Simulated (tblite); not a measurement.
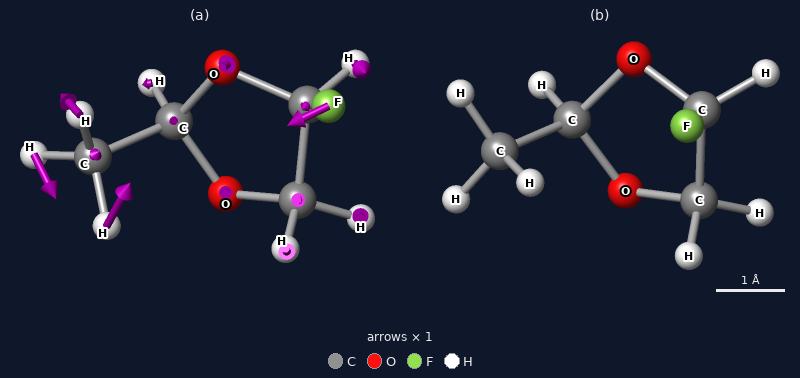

The structure of C$_{4}$H$_{7}$FO$_{2}$ before (left) and after (right) a relaxation, at one scale. The purple arrows give the displacements, at their true length.

A ball-and-stick model, seen face on.

Level of theory: tblite, GFN2-xTB geometry optimisation, gas phase. 

Q: What changed between the two?

A: After 77 geometry steps the energy has fallen by 47.5 kJ/mol. The largest move after the best rigid fit is that of an H atom, 0.99 Å. By element the largest moves are H 0.99 Å, F 0.69 Å, O 0.40 Å, C 0.22 Å. Near-neighbour distances that change, for instance: C–C 1.500 → 1.543 Å, C–O 1.381 → 1.422 Å, C–O 1.373 → 1.406 Å, C–H 1.114 → 1.086 Å. Among the angles between lasting bonds that change: F–C–H 111.0° → 105.5°, C–C–H 107.5° → 112.9°, C–C–O 108.0° → 113.0°. Among other motions, torsion angles change about C–C by about 45°, C–O by about 40°, C–O by about 30°. The run took 0.57 s on 1 thread of Arm Neoverse N1, on a shared host.
